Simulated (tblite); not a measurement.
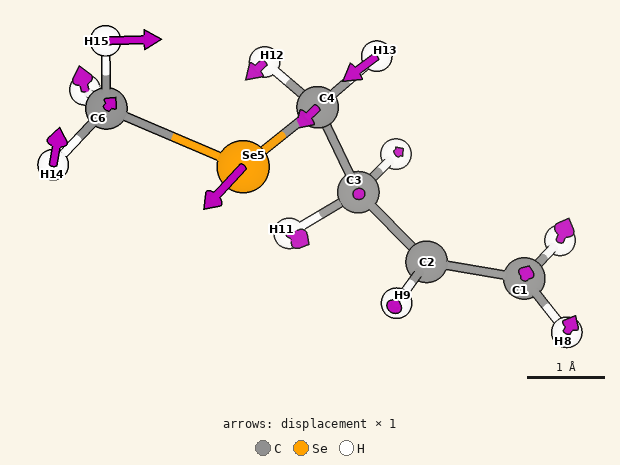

This is a relaxation of C$_{5}$H$_{10}$Se. The starting structure is drawn; purple arrows show the displacements, at their true length. The two geometries are superimposed by the best rigid fit.

Style: ball-and-stick. Shown from a free direction.

Theory: GFN2-xTB geometry optimisation, gas phase in tblite 0.8.0. 

Question: Describe the change and its energy.

Answer: The atom that moves furthest after the best rigid fit is the Se atom (0.91 Å). By element the largest moves are Se 0.91 Å, H 0.75 Å, C 0.44 Å. Near-neighbour distances that change, for instance: C–C 1.460 → 1.495 Å, C–H 1.120 → 1.086 Å, C–C 1.343 → 1.318 Å, C–H 1.098 → 1.076 Å. Among the angles between lasting bonds that change: C–Se–C 106.6° → 96.2°, C–C–H 116.5° → 122.0°, H–C–H 121.3° → 116.3°. Groups turn about C–Se by about 40°, C–Se by about 30°. Over 123 geometry steps the energy falls by 29.8 kJ/mol. Cost: 0.71 s on 1 thread of Arm Neoverse V1, on a shared host.
